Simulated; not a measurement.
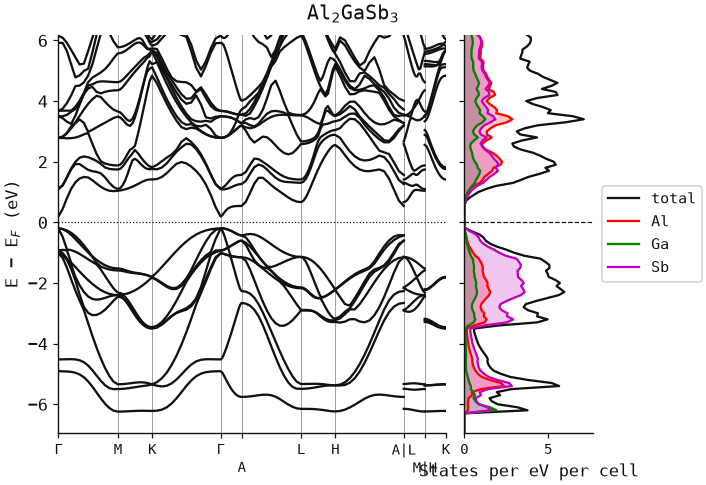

Band structure and density of states of Al2GaSb3, space group P3m1 (No. 156), 6 atoms in the cell. Computed with an electronic-structure code: DFT PBE, scalar-relativistic, plane waves, PAW, no spin polarisation, 12×12×4 k mesh, 420 eV cutoff. Energies are counted from the Fermi level. The partial curves are projected on Löwdin-orthogonalised atomic shells.

The bands leave a gap. The gap along this path is 0.39 eV and direct: both edges lie at Γ. Two bands meet at the valence-band top at Γ: it is doubly degenerate (spin aside). The next level lies only 0.02 eV lower. The top valence band spans 2.0 eV and the lowest conduction band 2.4 eV. The direct gaps are 4.77 eV at H, 3.21 eV at K and 2.56 eV at M.

The structure is an invented one, so it need not be a known or stable phase. Spin-orbit coupling is left out, which matters for Sb.

The PBE single point behind this (6 atoms in its input) needed 2.7 min (wall time) on one thread of Intel Xeon 6975P-C (Granite Rapids), with a peak memory of 1.2 GiB. The host was shared, so the time is rough. The program was a development build.
